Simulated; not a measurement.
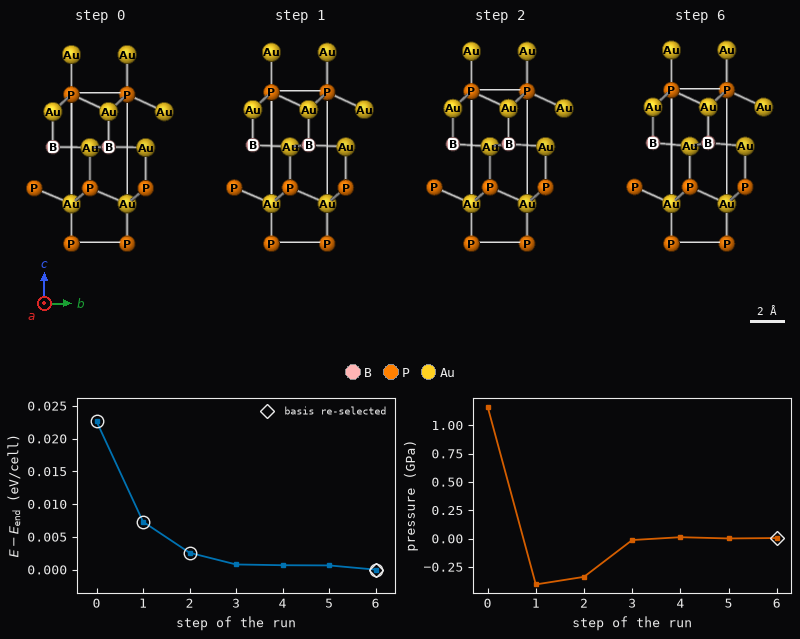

Frames of a relaxation of solid BP₂Au₃ (built on the MnCd2Te3-156 type type), marked on the history of the run. Style: ball-and-stick. Shown: the cell of the calculation, along the a axis.

Theory: DFT, r2SCAN+rVV10, plane waves, PAW.

The input:
```yaml
crystal:
  lattice:
    - [3.7947134286, -2.7e-09, 0.0]
    - [-1.897356712, 3.2863182306, 0.0]
    - [0.0, 0.0, 8.8074848756]
  atoms:
    - { symbol: B, position: [0.3333333333, 0.6666666667, 0.6367647151] }
    - { symbol: P, position: [0.0, 0.0, 0.9888421539] }
    - { symbol: P, position: [0.6666666667, 0.3333333333, 0.3609918433] }
    - { symbol: Au, position: [0.0, 0.0, 0.2564043435] }
    - { symbol: Au, position: [0.6666666667, 0.3333333333, 0.6330205259] }
    - { symbol: Au, position: [0.3333333333, 0.6666666667, 0.8739764183] }
kpoints:
  mp_grid: { grid: [12, 12, 4] }
hamiltonian:
  xc: r2scan
  dispersion: rvv10
scf:
  occupations: { method: fermi_dirac, width: 0.03 }
relax:
  f_tol: 0.01
  cell: {}
  max_steps: 120
output:
  write_density: true
  write_potential: true
  elf: true
  volumetric_format: npy
```

Command:
```bash
dft run input.yaml --threads 2 --pin off --max-ram 2211MiB --backend cpu --events-out ev --progress --plain --runs-dir out
```

### Describe the path.

The energy falls by 22.6 meV per cell of the calculation in 5 accepted moves (6 points after the start). Largest force component: 0.2 eV/Å at the start, 0.0021 eV/Å at the end. The pressure goes from 1.16 to 0.00 GPa. The SCF was repeated once at an unchanged geometry on a basis and grid sized afresh for the cell, which shifted the energy by 0.6 meV per cell of the calculation at most. B1 moves most relative to the cell: 0.088 Å along +c. By element the largest moves are B 0.088 Å, Au 0.079 Å, P 0.015 Å. The volume changes by +1.6 %, with a = b 3.795 → 3.771 Å (−0.6 %), c 8.807 → 9.059 Å (+2.9 %). Among the contacts that change: B1–Au6 2.089 → 2.107 Å, P2–Au6 2.413 → 2.398 Å, P3–Au4 2.377 → 2.389 Å, P2–Au4 2.357 → 2.362 Å. Bond angles that change, for instance: Au5–B1–Au6 90.9° → 95.3°, B1–Au5–P3 90.9° → 95.3°. The space group stays P3m1 (No. 156). The run took 4.9 min on 2 threads of Arm Neoverse V2, with other jobs on the host, peak memory 0.82 GiB. Energy changes below include the shifts from bases selected anew. From step 0 to 1: B1 moves most (0.03 Å), volume +1.6 %, energy −15.3 meV per cell of the calculation. From step 1 to 2: B1 moves most (0.02 Å), energy −4.7 meV per cell of the calculation. From step 2 to 6: B and Au atoms move most (0.03 Å), volume −0.1 %, energy −2.6 meV per cell of the calculation.

```
step  E − E(0), meV/atom  largest force component, eV/Å  pressure, GPa  volume, Å³/atom                      note
   0                0.00                         0.2013           1.16           18.306                          
   1               -2.55                         0.1023          -0.40           18.592                          
   2               -3.34                         0.0543          -0.34           18.610                          
   3               -3.64                         0.0095          -0.01           18.582                          
   4               -3.66                         0.0051           0.01           18.585                          
   5               -3.66                         0.0022           0.00           18.590                          
   6               -3.77                         0.0021           0.00           18.590  same geometry, new basis
```
